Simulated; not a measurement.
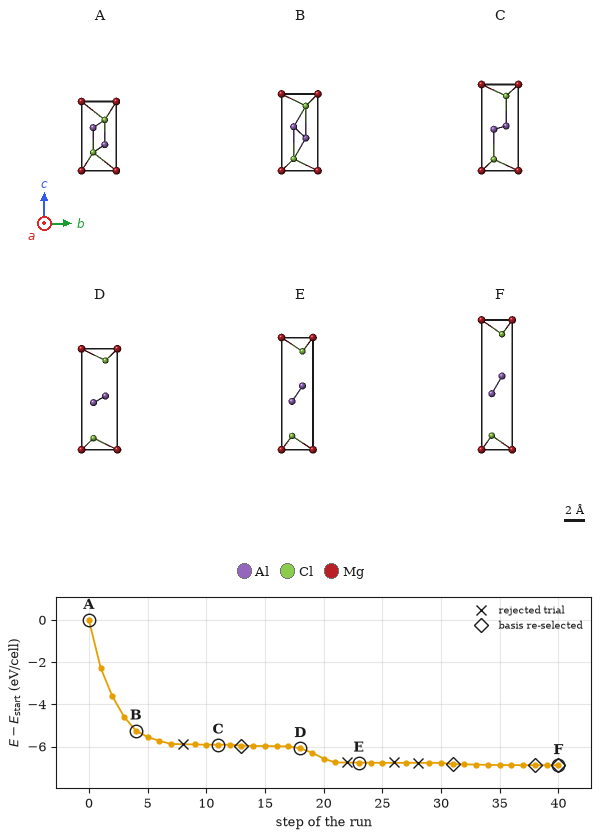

Frames of a relaxation of solid MgAl$_{2}$Cl$_{2}$ (a generated structure, set up in P-3m1), marked on the history of the run. Style: ball-and-stick. Shown: the cell of the calculation, along the a axis.

Computed with DFT, PAW plane waves, PBE. (plane-wave cutoff 420 eV; k-point mesh 5 × 5 × 3; occupations fermi dirac; smearing width 0.0429 eV; no spin polarisation; cell and atoms relaxed; at most 40 steps)

What happens along the run?

Answer. Over 32 accepted moves (40 points after the start) the energy falls by 6.883 eV per cell of the calculation. The largest force component goes from 3.4 to 0.0063 eV/Å. Pressure: 18.44 GPa at the start and 0.02 GPa at the end. The line search rejected the trial steps at points 8, 22, 26, 28 of the run, counted from 0. The SCF was repeated 4 times at an unchanged geometry on a basis and grid sized afresh for the cell, which shifted the energy by 61.3 meV per cell of the calculation at most. The largest moves relative to the cell, 2.48 Å, are those of Al atoms. By element the largest moves are Al 2.48 Å, Cl 2.03 Å. Mg stays in place. Cell: a = b 4.021 → 3.547 Å (−11.8 %), c 6.926 → 12.982 Å (+87.4 %). Volume +45.9 %. Near-neighbour distances that change, for instance: Al–Cl 2.447 → 6.299 Å, Al–Cl 2.475 → 4.187 Å, Cl–Mg 2.961 → 2.491 Å, Al–Al 2.877 → 2.706 Å. Near contacts open: Al–Cl (2.45 → 6.30 Å), Al–Cl (2.47 → 4.19 Å). Bond angles that change, for instance: Mg–Cl–Mg 85.5° → 90.8°, Cl–Mg–Cl 85.5° → 90.8°, Cl–Mg–Cl 94.5° → 89.2°. The space group stays P-3m1 (No. 164). The run took roughly 90 core-seconds on a shared host. Energy changes below include the shifts from bases selected anew. From step 0 to 4: Cl atoms move most (0.85 Å), volume +21.2 %, energy −5.242 eV per cell of the calculation. From step 4 to 11: Al atoms move most (0.80 Å), volume +15.4 %, energy −0.669 eV per cell of the calculation. From step 11 to 18: Cl atoms move most (0.17 Å), volume +10.8 %, energy −0.165 eV per cell of the calculation. From step 18 to 23: Al atoms move most (0.41 Å), volume −14.8 %, energy −0.687 eV per cell of the calculation. From step 23 to 40: Cl atoms move most (0.18 Å), volume +10.5 %, energy −0.121 eV per cell of the calculation.

```csv
step,"E − E(0), meV/atom","largest force component, eV/Å","pressure, GPa","volume, Å³/atom",note
0,0.00,3.3927,18.44,19.394,
1,-452.34,2.6186,7.68,22.235,
2,-723.60,1.9458,2.11,23.445,
3,-917.68,1.2695,-0.32,23.677,
4,-1048.30,0.5543,0.45,23.500,
5,-1109.10,0.2740,1.78,23.992,
6,-1145.36,0.1487,2.31,25.034,
7,-1174.91,0.1394,0.43,26.970,
8,-1171.57,0.2688,-1.61,28.390,rejected
9,-1179.93,0.0984,0.04,27.354,
10,-1181.93,0.0282,0.08,27.147,
12,-1182.12,0.0004,0.00,27.066,
13,-1191.26,0.0019,0.35,27.066,"same geometry, new basis"
15,-1194.74,0.0160,0.05,28.273,
16,-1195.95,0.0304,-0.04,29.096,
18,-1215.02,0.3101,-0.59,30.030,
19,-1256.68,0.2878,-1.59,29.197,
21,-1350.58,0.1099,0.05,25.286,
23,-1352.44,0.0212,0.07,25.598,
24,-1353.07,0.0389,-0.11,25.769,
26,-1348.02,0.3974,-0.08,25.200,rejected
27,-1353.89,0.0333,0.01,25.542,
29,-1353.97,0.0101,0.03,25.424,
31,-1366.24,0.0050,0.44,25.432,"same geometry, new basis"
32,-1368.27,0.0101,0.33,25.667,
34,-1373.31,0.0135,0.05,26.540,
35,-1374.69,0.0872,0.23,26.861,
37,-1375.71,0.0057,-0.01,27.933,
38,-1376.41,0.0048,0.03,27.933,"same geometry, new basis"
40,-1376.61,0.0063,0.02,28.287,"same geometry, new basis"
```
